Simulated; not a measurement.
# Calculations on C2H5Si

**1. Relaxation**

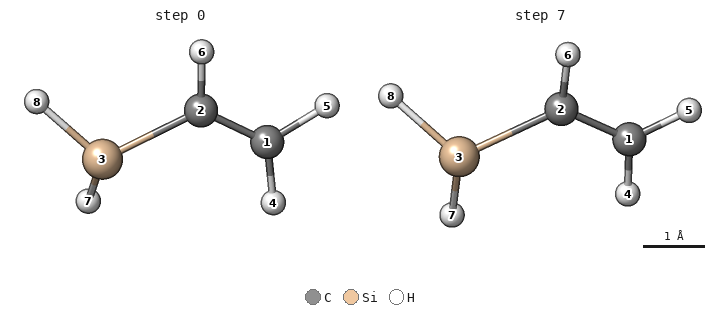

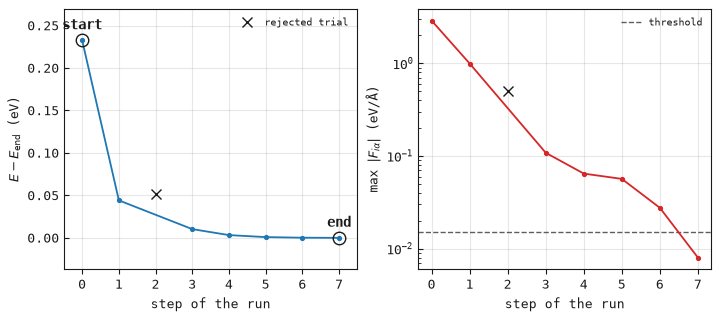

First and last geometry of a relaxation of C$_{2}$H$_{5}$Si (multiplicity 2), with the history of the run. The picture is a ball-and-stick view, seen at a tilt.

The run was meant to prepare an end point of a later path (inversion) calculation, from a guessed geometry; whether the relaxed structure still is that end point isn't judged here.

These are results of UKS PBE-D4/6-31G*, not measurements. Set-up: collinear spin; force threshold 0.015 eV/Å; at most 40 steps.

Did the run converge, and what did it change?

It converged. Over 6 accepted moves (7 points after the start) the energy falls by 0.233 eV. Largest force component: 2.9 eV/Å at the start, 0.008 eV/Å at the end. The line search rejected the trial step at point 2 of the run, counted from 0. The atom that moves furthest after the best rigid fit is H7 (0.29 Å). By element the largest moves are H 0.29 Å, Si 0.07 Å, C 0.07 Å. Some distances before and after: C1–H5 1.151 → 1.097 Å, C1–C2 1.306 → 1.356 Å, C2–Si3 1.805 → 1.851 Å, Si3–H8 1.457 → 1.502 Å. Bond angles that change, for instance: C2–C1–H4 126.9° → 122.0°, C1–C2–H6 121.6° → 118.0°, C2–C1–H5 118.7° → 122.0°. Cost: 17 s on 1 thread of AMD EPYC 7R43 64-Core Processor (Zen 3), with other jobs on the host, peak memory 0.15 GiB.

**2. Relaxation**

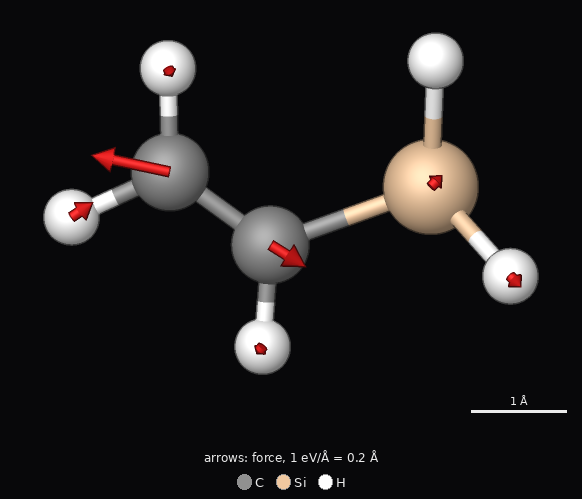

Starting geometry of C2H5Si (multiplicity 2) with the computed forces as red arrows. Style: ball-and-stick. Shown at a tilt.

The run was meant to prepare an end point of a later path (inversion) calculation, from a guessed geometry; whether the relaxed structure still is that end point isn't judged here.

Theory: UKS PBE-D4/6-31G*. Set-up: collinear spin; force threshold 0.015 eV/Å; at most 40 steps.

> Is this structure relaxed? If not, where do the atoms go?

It isn't relaxed: the largest force vector, on a C atom, is 4.28 eV/Å. The final displacements follow the starting forces only in part (cosine between the two patterns 0.45). An H atom moves most after the best rigid fit: 0.11 Å. Largest moves by element: H 0.11 Å, C 0.07 Å, Si 0.05 Å. Among the contacts that change: C–H 1.151 → 1.097 Å, C–C 1.306 → 1.356 Å, C–Si 1.805 → 1.851 Å, H–Si 1.457 → 1.502 Å. Among the angles between lasting bonds that change: C–C–H 126.9° → 122.0°, C–C–H 121.6° → 117.9°, C–C–H 118.7° → 122.1°. Over 6 geometry steps the energy falls by 20.3 kJ/mol. The largest force component goes from 3 to 0.0051 eV/Å. Cost: 15 s on 1 thread of AMD EPYC 7R43 64-Core Processor (Zen 3), on a shared host, peak memory 0.15 GiB.

**3. Path**

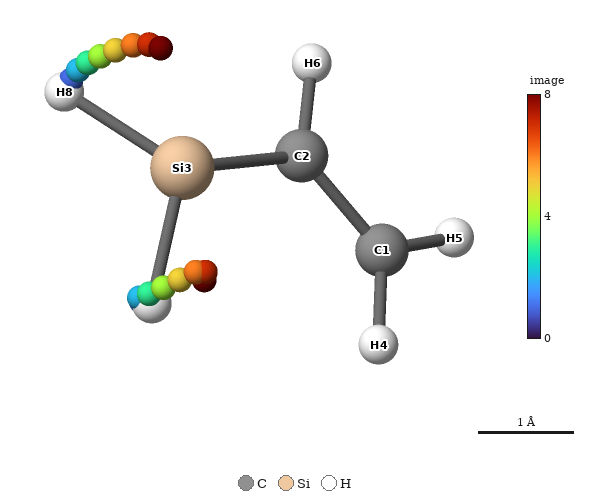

A search for the minimum-energy path of C$_{2}$H$_{5}$Si (multiplicity 2) by the nudged elastic band. Images are numbered from 0 (start) to 8 (end). The start is drawn whole; smaller spheres mark the moving atoms (H) in the later images, joined by lines and coloured by the number of the image. A ball-and-stick model, seen at a tilt.

Level of theory: UKS PBE-D4/6-31G*. Settings: 7 movable images; climbing image; force threshold 0.05 eV/Å; iteration limit 60; starting path by image-dependent pair potential.

Question: Describe the path and its energy.

Answer: The motion is an umbrella inversion at the Si atom. No bond forms or breaks between the ends. Bond angles that change up to the highest image, for instance: C–Si–H 112.3° → 121.0°, C–Si–H 113.3° → 120.4°. The two ends have the same energy, and the highest point, image 4, lies 12.5 kJ/mol above the start. The band is converged.
